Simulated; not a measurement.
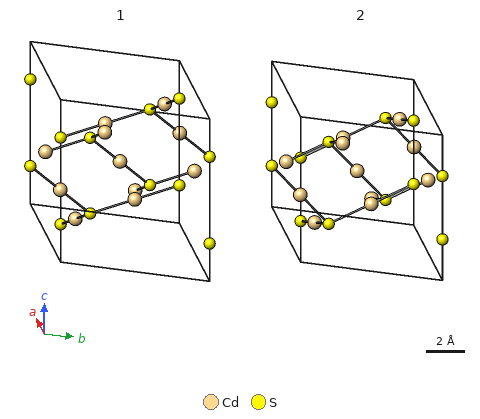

Two geometries of solid Cd3S2 (a generated structure, set up in R-3m), drawn at one scale. One is the start of a relaxation, the other its converged end. Style: ball-and-stick. Shown: the conventional cell (3 times the calculation's cell), from a free direction. Lengths and directions refer to the drawn axes.

The calculation used DFT PBE, scalar-relativistic, plane waves, PAW. Set-up: plane-wave cutoff 420 eV; k-point mesh 6 × 6 × 6; occupations gaussian; smearing width 0.01 eV; no spin polarisation; cell and atoms relaxed; force threshold 0.01 eV/Å; at most 80 steps.

Which one is relaxed?

Structure 2 is the relaxed one. Over 9 accepted moves (11 points after the start) the energy falls by 81.2 meV per cell of the calculation. Largest force component: 0.018 eV/Å at the start, 0.0014 eV/Å at the end. The pressure goes from −0.29 to 0.00 GPa. The line search rejected the trial step at point 6 of the run, counted from 0. At 1 point the geometry stayed and the basis and grid were re-selected for the new cell (energy shift of 5.6 meV per cell of the calculation at most each time). The largest moves relative to the cell, 0.41 Å, are those of S atoms. Cd stays in place. The volume changes by −18.9 %, with a = b 8.412 → 8.007 Å (−4.8 %), c 9.359 → 8.376 Å (−10.5 %). Bond angles that change, for instance: Cd–S–Cd 114.1° → 106.1°. The space group stays R-3m (No. 166).

The PBE cell relaxation behind this (5 atoms in its input) took 2.7 min (wall time) on one thread of Intel Xeon Platinum 8488C (Sapphire Rapids), with a peak memory of 0.6 GiB. The command was `dft run input.yaml --threads 1 --pin off --max-ram 2560MiB --backend cpu --events-out ev --progress --plain --runs-dir out`. The host was shared, and the program was a development build.
